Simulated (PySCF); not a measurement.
# Fr⁺: atomic calculation

- system: Fr⁺, configuration 1s2 2s2 2p6 3s2 3p6 3d10 4s2 4p6 4d10 4f14 5s2 5p6 5d10 6s2 6p6, multiplicity 1.
- method: unrestricted LDA, jorge-DZP-DKH, spin-free X2C-1e, Gaussian nucleus (PySCF)

Input:
```python
from pyscf import gto, scf, dft, mp, cc
import basis_set_exchange as bse
mol = gto.M(atom="Fr 0 0 0", charge=1, spin=0, symmetry="D2h",
            basis=gto.basis.parse(bse.get_basis("jorge-DZP-DKH", elements=["Fr"], fmt="nwchem", header=False)),
            nucmod="G")
mf = dft.UKS(mol, xc="LDA,VWN").sfx2c1e()
mf.irrep_nelec = {'Ag': (12, 12), 'B1g': (3, 3), 'B2g': (3, 3), 'B3g': (3, 3), 'Au': (1, 1), 'B1u': (7, 7), 'B2u': (7, 7), 'B3u': (7, 7)}
mf.kernel()
```

The script is an equivalent of what the driver set up; the driver started from orbitals of its own, so the log can be shorter than this script's would be, and it computed the properties (radii, ⟨L²⟩, response) afterwards. It also set what the script leaves out: ang = 6. It held the occupations shell by shell, which the script's counts by irreducible representation don't always enforce.

The run was one of a batch that the task file lists, launched with:
```bash
OMP_NUM_THREADS=1 python <driver script> TASK.json OUT
```

Log (extracts):
```
damping factor = 0
level_shift factor = 0
DIIS = <class 'pyscf.scf.diis.CDIIS'>
diis_start_cycle = 1
diis_space = 10
diis_damp = 0
SCF conv_tol = 1e-09
SCF conv_tol_grad = None
number electrons alpha = 43  beta = 43
XC functionals = LDA,VWN
    P. A. M. Dirac.,  Math. Proc. Cambridge Philos. Soc. 26, 376 (1930)
    F. Bloch.,  Z. Phys. 57, 545 (1929)
    S. H. Vosko, L. Wilk, and M. Nusair.,  Can. J. Phys. 58, 1200 (1980)
cycle= 1 E= -24229.7430030474  delta_E= -0.224  |g|= 0.175  |ddm|= 1.27
cycle= 2 E= -24229.7453456471  delta_E= -0.00234  |g|= 0.137  |ddm|= 0.634
cycle= 3 E= -24229.7526891472  delta_E= -0.00734  |g|= 0.00653  |ddm|= 0.326
cycle= 4 E= -24229.7527086381  delta_E= -1.95e-05  |g|= 0.000339  |ddm|= 0.0175
cycle= 5 E= -24229.7527086935  delta_E= -5.54e-08  |g|= 6.62e-07  |ddm|= 0.000923
cycle= 6 E= -24229.7527086935  delta_E= 1.09e-11  |g|= 1.06e-08  |ddm|= 2.12e-06
converged SCF energy = -24229.7527086935  <S^2> = 2.8421709e-14  2S+1 = 1
```

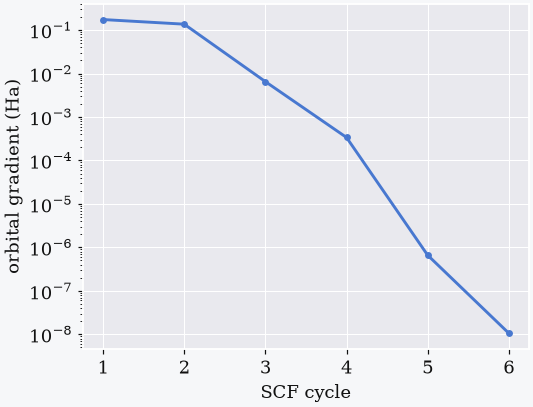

*Convergence: orbital gradient against the SCF cycle.*

The residual falls at every step. It goes from 0.17 to 1.1×10⁻⁸ in 6 steps.

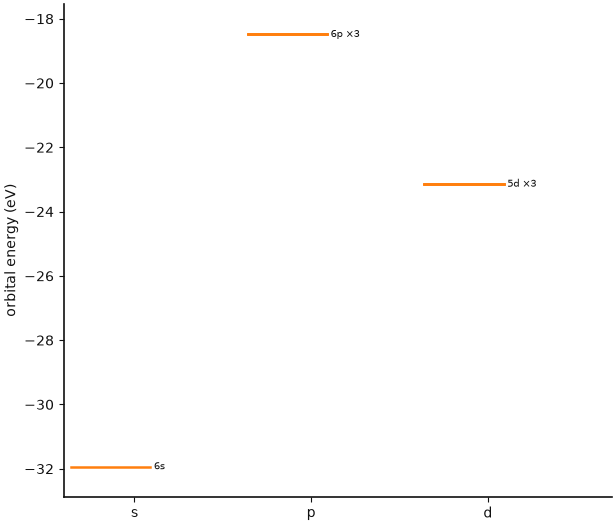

*Orbital energies of the mean field, from the top down to −31.9 eV, by angular momentum; ×n counts the orbitals under one label.*

The highest filled orbital is 6p at −18.5 eV, the lowest empty one d at −13.2 eV.

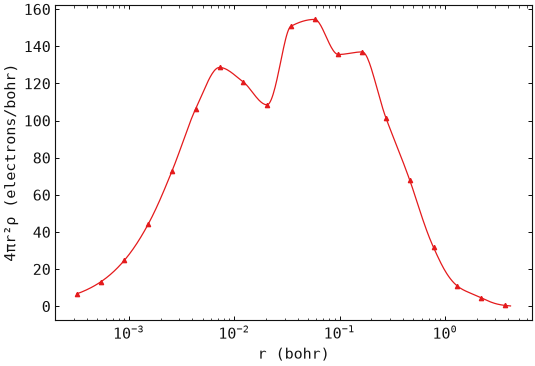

*Spherically averaged radial density 4πr²ρ of the mean field; markers are the stored points, which are sparse, and the line is a monotone interpolation between them.*

The largest stored value is 154 electrons/bohr at r = 0.058 bohr. Root-mean-square radii of the shells: 4d 0.427, 5s 0.870, 5p 0.894, 5d 1.21, 6s 1.94, 6p 2.33 bohr.

What the run reported:

- outcome: converged
- total energy: −24229.7527 hartree
- ⟨L²⟩: 2.05
- SCF iterations: 6
- hardware: 1 thread of Arm Neoverse V2, 23 GiB of memory available, shared host

What is odd here:

The input is odd on purpose: grid misses charge; angular grid far too coarse. The program ran to the end. Its numbers are those of this setting; this run alone doesn't show how far the oddity moves them. Radii and densities are those of the two-component orbitals, without the picture-change correction, so the innermost s shells come out slightly too small (about 1 % for 1s near Z = 40, more for heavier atoms). ⟨L²⟩ departs from that of the intended term, so the determinant mixes terms.

Cost: the PySCF run behind this took 0.05 s on one thread of Arm Neoverse V2. The machine was shared with other jobs, which can slow a run. Work shared with other runs, such as the integrals, isn't counted.
